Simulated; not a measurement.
# Barriers and T(E) in SiC/GaN/Hf, part 4 of 6

Is SiC/GaN/Hf a contact for electrons or for holes? The semiconductor is SiC zinc blende(111), undoped, with its far face capped by hydrogen, and the metal is Hf hcp(0001), with GaN zinc blende(111) between them (whole bilayers). After relaxation the nearest pair at the metal is Hf–Ga at 3.11 Å, at a slant. The common net has a side of 3.097 Å, which strains the semiconductor by +0.0 %, the layer between by -3.7 % and the metal by -3.2 %, against typed lattice constants near PBE's. The first steps treat the bulk crystals alone.

PBE DFT, plane waves, PAW files (the session's first sound run).

So far. Step 4 (Relaxing the interfaces): The largest force component on a free atom ends at 0.021 eV/Å. At one or more of this run's solves the program warned of density in the dipole ramp over its bound, where dipole, forces and levels can be off.

## 5. The contact's transmission, atomic planes in the barrier 4, gap between the electrodes 7.85 Å

This step: PBE DFT, plane waves, PAW files; ballistic transmission by layer matching between semi-infinite leads.

System of this step: SiC/GaN/Hf. The cell holds 31 atoms: 7 C, 7 Si, 2 N, 2 Ga, 12 Hf and 1 H. Its edges and angles: a = 3.097 Å, b = 3.097 Å, c = 67.245 Å, α = 90.0°, β = 90.0°, γ = 120.0°. Regions: left electrode, 14 atoms (7 C and 7 Si); barrier, 4 atoms (2 N and 2 Ga); right electrode, 12 atoms (12 Hf). Vacuum lies along c.

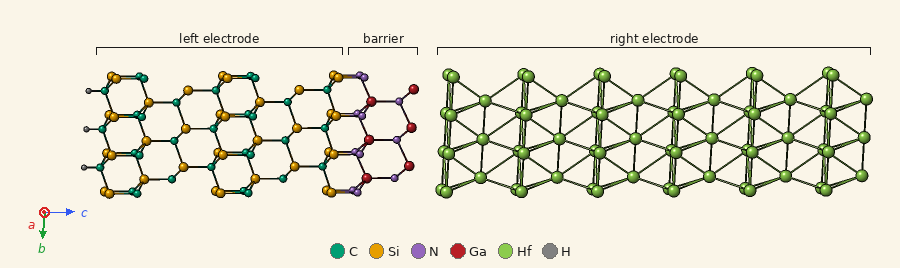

The cell of this step (carbon teal, silicon orange, nitrogen purple, gallium red, hafnium green, hydrogen grey). 1×3×1 cells are drawn. Some periodic images of atoms are drawn too.

The semiconductor is one lead and the metal the other. The lead's open channels mark its band edges against the Fermi level.

Contents of input.yaml:

```yaml
crystal:
  lattice:
    - [3.097, 0.0, 0.0]
    - [-1.5485, 2.6820806755, 0.0]
    - [0.0, 0.0, 67.2454942665]
  atoms:
    - { symbol: C, position: [0.66666667, 0.33333333, 0.1204541671] }
    - { symbol: Si, position: [0.0, 0.0, 0.1298541922] }
    - { symbol: C, position: [0.0, 0.0, 0.1580577635] }
    - { symbol: Si, position: [0.33333333, 0.66666667, 0.1674577886] }
    - { symbol: C, position: [0.33333333, 0.66666667, 0.19566136] }
    - { symbol: Si, position: [0.66666667, 0.33333333, 0.2050613851] }
    - { symbol: C, position: [0.66666667, 0.33333333, 0.2332649565] }
    - { symbol: Si, position: [0.0, 0.0, 0.2426649816] }
    - { symbol: C, position: [0.0, 0.0, 0.2708685529] }
    - { symbol: Si, position: [0.33333333, 0.66666667, 0.280268578] }
    - { symbol: C, position: [0.33333333, 0.66666667, 0.3084721494] }
    - { symbol: Si, position: [0.66666667, 0.33333333, 0.3178721745] }
    - { symbol: C, position: [0.66666667, 0.33333333, 0.346250938] }
    - { symbol: Si, position: [0.0, 0.0, 0.3552054239] }
    - { symbol: "N", position: [0.0, 0.0, 0.3817091993] }
    - { symbol: Ga, position: [0.33333333, 0.66666667, 0.3934093177] }
    - { symbol: "N", position: [0.33333333, 0.66666667, 0.421618374] }
    - { symbol: Ga, position: [0.66666667, 0.33333333, 0.4340923341] }
    - { symbol: Hf, position: [0.0, 0.0, 0.4718919696] }
    - { symbol: Hf, position: [0.33333333, 0.66666667, 0.508987202] }
    - { symbol: Hf, position: [0.0, 0.0, 0.5479998846] }
    - { symbol: Hf, position: [0.33333333, 0.66666667, 0.5866558759] }
    - { symbol: Hf, position: [0.0, 0.0, 0.6253118672] }
    - { symbol: Hf, position: [0.33333333, 0.66666667, 0.6639678585] }
    - { symbol: Hf, position: [0.0, 0.0, 0.7026238498] }
    - { symbol: Hf, position: [0.33333333, 0.66666667, 0.7412798411] }
    - { symbol: Hf, position: [0.0, 0.0, 0.7799358324] }
    - { symbol: Hf, position: [0.33333333, 0.66666667, 0.8185918237] }
    - { symbol: Hf, position: [0.0, 0.0, 0.857247815] }
    - { symbol: Hf, position: [0.33333333, 0.66666667, 0.8959038062] }
    - { symbol: H, position: [0.66666667, 0.33333333, 0.1040961938] }
kpoints:
  mp_grid: { grid: [12, 12, 1] }
scf:
  occupations: { method: fermi_dirac, width: 0.1 }
  max_iter: 150
hamiltonian:
  xc: pbe
efield:
  axis: 3
  dipole_correction: true
output:
  transmission:
    kmesh: [18, 18]
    e_range: [-2.5, 2.5]
    de: 0.05
    leads: [[5, 7], [24, 26]]
  dos: { projected: true, e_range: [-6, 5], de: 0.05 }
  write_potential: true
  write_density: true
  volumetric_format: npy
  elf: true
```

Launch:

```bash
> dft run input.yaml --threads 4 --pin off --max-ram 16384MiB --backend cpu --events-out ev --progress --plain --runs-dir out
```

Numbers of over 12 decimals in the logs are rounded to 6 here.

The log of the run:

```text
[...]
Crystal: 31 atoms, lattice volume = 558.568 Å³
Basis set: ecut = 420 eV, 10857 PW (Γ)
Bands: 243, of which v1, the nominal top of the filled ones, is band 203 counted from 1 (202 counted from 0)
Symmetry: 6 space group operations
[...]
k-points: 19 of 144 (time reversal used)
[...]
SCF iter   1: F=—  HF=-203217.738039 eV  |F-HF|=—  |Δ(HF+E_count)|=         —  Δρ=1.16e-2  dr2=2.03e2  ethr=1.77e-3  p=-0.031 e·Å  D=-1.02e-2 V/Å  ΔV_dip=0.68 eV  dr2_dipole=7.64e1  V_vac-E_F(+/−)=4.60/4.00 eV  ⟨swp⟩=6.3  Hψ=18223  notcnv=0  defer=144
[...]
SCF iter  19: F=-203216.954348 eV  HF=-203216.954348 eV  |F-HF|=9.69e-8  |Δ(HF+E_count)|=   1.08e-9  Δρ=9.32e-7  dr2=4.91e-8  ethr=2.47e-11  p=-0.075 e·Å  D=-2.44e-2 V/Å  ΔV_dip=1.64 eV  dr2_dipole=5.65e-8  V_vac-E_F(+/−)=4.31/2.76 eV  ⟨swp⟩=15.9  Hψ=16696  notcnv=0
[...]
SCF 1 converged in 19 iterations: F = -203216.954348 eV  dr2 = 4.91e-8
[...]
transmission: 198 of 1961 steps passed
transmission: 394 of 1961 steps passed
[...]
transmission: 1961 of 1961 steps passed
WARN: The output density's exchange-correlation potential varies sharply where the density is thin. Do not read a vacuum level from v_tot or v_xc, or from such a field of the output density. On a cell that repeats whose density bears no net charge and no dipole along the vacuum's axis use v_es (v_loc + v_h of the components); under efield.dipole_correction with no amplitude use v_es + v_field, which holds any externa [...]
SCF converged after 19 iterations
Free energy (F): -203216.954348 eV
[...]
Internal energy: -203216.545854 eV  (E = F + TS)
E sigma→0 (E₀):  -203216.750101 eV
Entropy (-TS):   -0.408494 eV (-13.177 meV/atom)
Fermi energy:    12.753485 eV
Dipole field:    D = -0.024257 V/Å  (p = -0.074879 e·Å, saw-weighted, corrected)
Work function:   Φ+ = 4.3074 eV (in doubt: plateau slope 5.9e-1 eV/Å)   Φ− = 2.7704 eV
[...]
--- Band table (eV; the first three rows and the last of 19) ---
  k-point 0: bands = [... 199 lower, 13.2175, 13.4278, 13.5784, 13.6608, 13.9954, 13.9954, 14.0057, 14.0057, ... 36 higher]
  k-point 1: bands = [... 199 lower, 13.2149, 13.3798, 13.4251, 13.4352, 13.7201, 13.7533, 13.8168, 13.8615, ... 36 higher]
  k-point 2: bands = [... 199 lower, 12.8782, 12.9109, 12.9740, 13.0855, 13.2072, 13.2626, 13.4031, 13.5621, ... 36 higher]
  k-point 18: bands = [... 199 lower, 11.5019, 11.5709, 11.8305, 12.6672, 12.6678, 12.7056, 12.7103, 12.7626, ... 36 higher]
--- Transmission ---
  basis      : 73 plane waves across, 53 finite elements along
  points     : 37, standing for a mesh of 18 x 18
  energies   : 101 from -2.500000 to 2.500000 eV about the Fermi level, 0.050000 eV apart; the leads are filled to 0.000000 eV, and channels, transmission and decay are at 0.000000 eV
  crystal 0  : C1Si1, at the sites [5, 7], period 2.5287 Å, over 15.17 Å; its Hamiltonian steps by up to 100.6 meV: too much for a lead, lay more layers or, if its atoms are ordered, name the step of that order
    offset         : up to 0.0000 Å between an atom of the period and one for which it stands
    channels       : 2.777778e-2 a spin
    conductance    : none, the energies end too early or step too widely for 300 K: set another output.transmission.e_range or a lower de, or, where they end at an eighth of basis.ecutwfc, a higher one
    slowest decay  : 0.0757 /Å at (0.4444, 0.0556)
  crystal 1  : Hf2, at the sites [24, 26], period 5.1989 Å, over 25.99 Å; its Hamiltonian steps by up to 7.6 meV
[...]
channels       : 6.296296e-1 a spin
[...]
slowest decay  : 0.0568 /Å at (0.2222, 0.0000)
  junction   : crystal 0 to crystal 1, 16.95 to 44.05 Å
    transmission   : 0.000000e0 a spin
[...]
```

Run time: 5.7 min. Hardware: 4 threads of Arm Neoverse V2, shared host; peak memory 4.6 GiB; 22 min of CPU time.

Numbers from this step:

```
free energy                                         : -203216.9543 eV
Fermi energy                                        : 12.75 eV
level to which the leads are filled                 : 0 eV from the Fermi level
transmission at the Fermi level (a spin, zone mean) : 0
channels of the lower lead                          : 0.02778
channels of the upper lead                          : 0.6296
potential step in the lower lead                    : 100.6 meV
potential step in the upper lead                    : 7.6 meV
```

One spin. Table of transmission, zone mean by energy, zero at the Fermi level:

| energy (eV) | transmission, zone mean |
| --- | --- |
| -2.5000 | 0.0407 |
| -2.3000 | 0.0424 |
| -2.2500 | 0.0111 |
| -2.0000 | 0.00147 |
| -1.7500 | 0 |
| -1.5000 | 0 |
| -1.2500 | 0 |
| -1.0000 | 0 |
| -0.7500 | 0 |
| -0.5000 | 0 |
| -0.2500 | 0 |
| 0.0000 | 0 |
| 0.2500 | 0 |
| 0.5000 | 0.0102 |
| 0.7500 | 0.0411 |
| 1.0000 | 0.126 |
| 1.2500 | 0.0514 |
| 1.5000 | 0.146 |
| 1.6500 | 0.181 |
| 1.7500 | 0.148 |
| 1.8500 | 0.189 |
| 2.0000 | 0.148 |
| 2.2500 | 0.0864 |
| 2.5000 | 0.0657 |

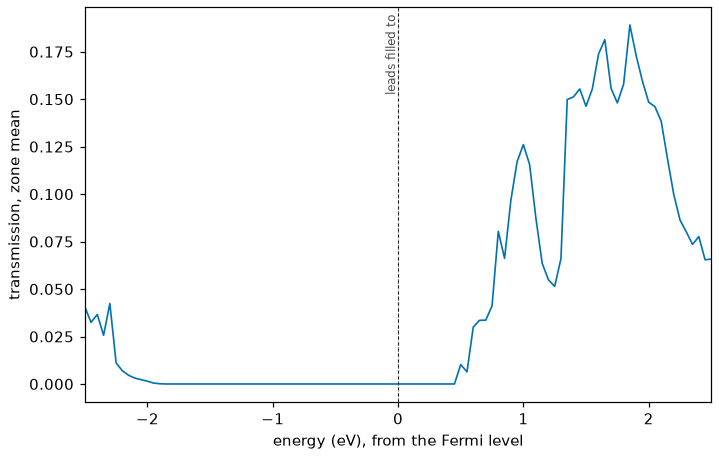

Transmission, zone mean against energy.

One spin. Open channels, zone mean against energy, zero at the Fermi level:

| energy (eV) | lower lead | upper lead |
| --- | --- | --- |
| -2.5000 | 0.972 | 0.667 |
| -2.2500 | 0.657 | 0.583 |
| -2.0000 | 0.435 | 0.552 |
| -1.7500 | 0.213 | 0.515 |
| -1.5000 | 0 | 0.664 |
| -1.2500 | 0 | 0.972 |
| -1.0000 | 0 | 1.25 |
| -0.7500 | 0 | 1.34 |
| -0.5000 | 0 | 0.528 |
| -0.2500 | 0 | 0.414 |
| 0.0000 | 0.0278 | 0.630 |
| 0.2500 | 0.0648 | 1.20 |
| 0.5000 | 0.139 | 1.37 |
| 0.7500 | 0.176 | 1.22 |
| 1.0000 | 0.306 | 1.06 |
| 1.2500 | 0.343 | 0.735 |
| 1.5000 | 0.472 | 0.756 |
| 1.7500 | 0.528 | 0.793 |
| 2.0000 | 0.602 | 0.948 |
| 2.2500 | 0.713 | 1.15 |
| 2.5000 | 0.898 | 1.05 |

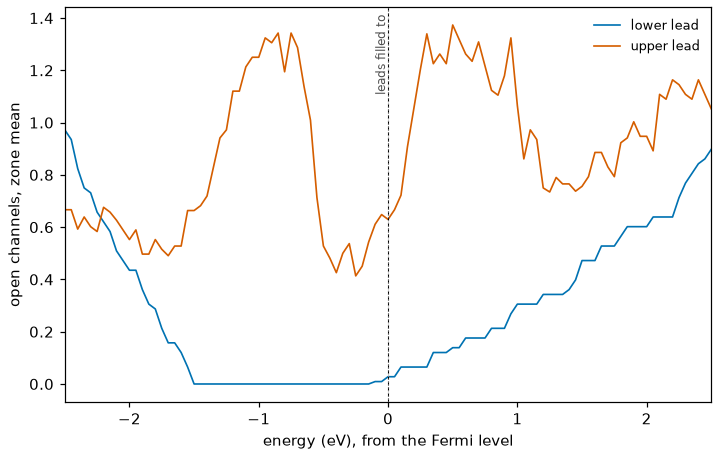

Open channels, zone mean against energy.

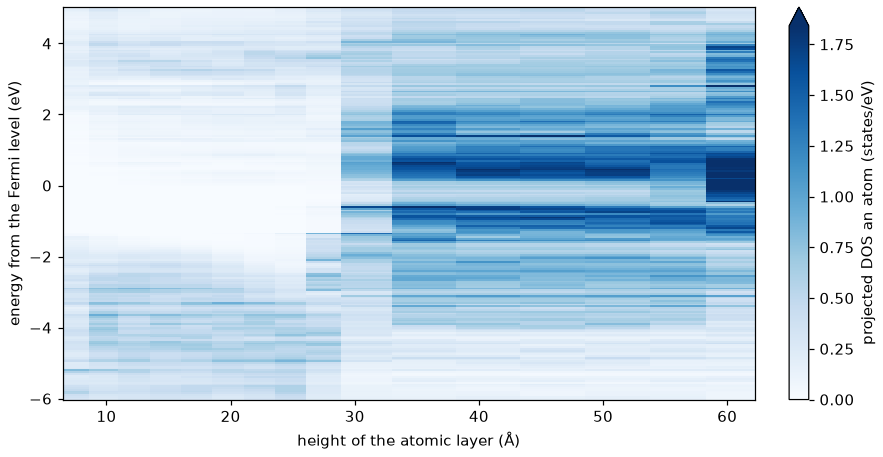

Projected DOS an atom over height of the atomic layer and energy from the Fermi level. Layers: H C Si C Si C Si C Si C Si C Si C Si N Ga N Ga Hf Hf Hf Hf Hf Hf Hf Hf Hf Hf Hf Hf; projections on atoms miss part of the total, and the computed bands can run out at the top of the range; a column is the mean of 2 neighbouring layers, the last of those left over.

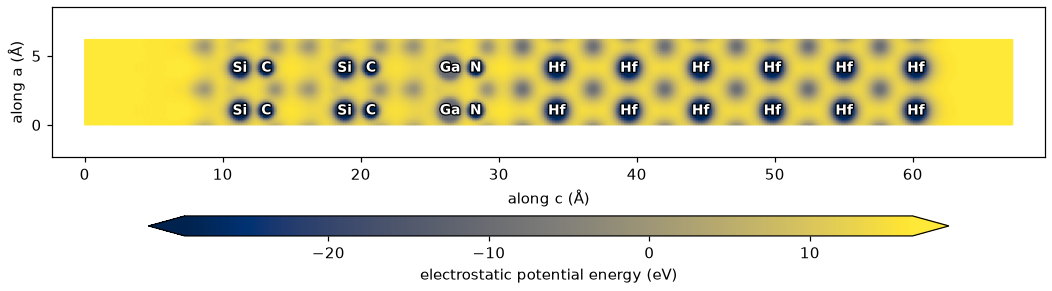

Electrostatic potential energy in the ca plane at fractional y = 0.667, with atoms of Si and C and Ga and N and Hf within 0.2 Å of it. With pseudopotentials it is smooth inside the atoms' cores, unlike the true potential.

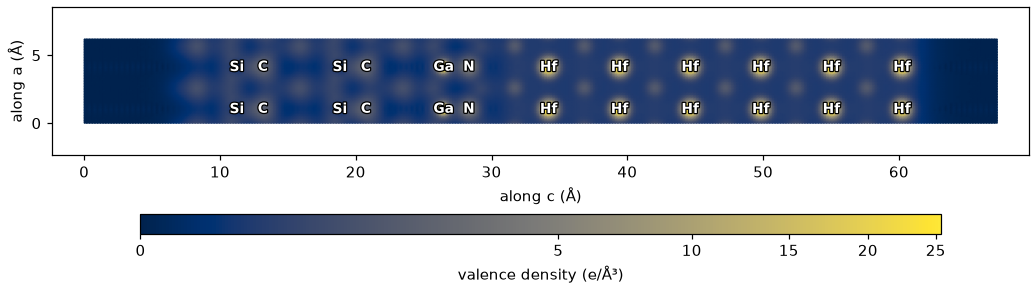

Valence density in the ca plane at fractional y = 0.667, with atoms of Si and C and Ga and N and Hf within 0.2 Å of it. It is the smooth field of the valence electrons, not physical close to the nuclei. The colour scale is stretched toward low values.

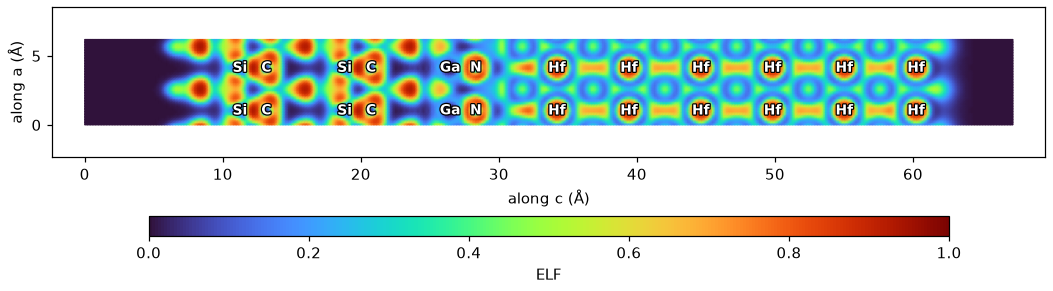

ELF in the ca plane at fractional y = 0.667, with atoms of Si and C and Ga and N and Hf within 0.2 Å of it. It is the smooth field of the valence electrons, not physical close to the nuclei.

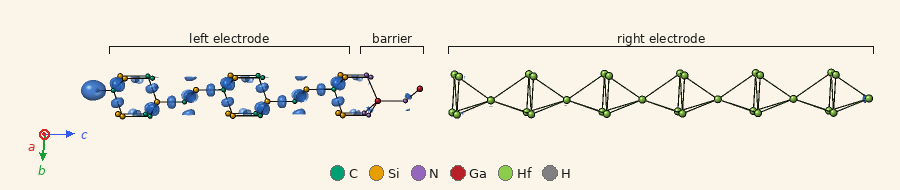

Surface of ELF = 0.85. H lies hidden behind other atoms in this view.

The semiconductor's channels close between -1.55 and -0.10 eV. In the worse lead the potential repeats within 101 meV, which the program flags as too much for a lead, so a field runs through the lead, as a polar stacking gives, or the lead is short. At one or more of this run's solves the program warned of density in the dipole ramp over its bound, where dipole, forces and levels can be off.

[end of part 4 of 6]

[Logs are printed without paths, hosts, clocks, repeated set-up lines and the standing remarks that a program may print on its own settings, such as how far it seeks lower states.]

[Hosts, paths, dates, database ids (printed as entryN), source tags and the programs' standing remarks are cut or masked in the printed files.]
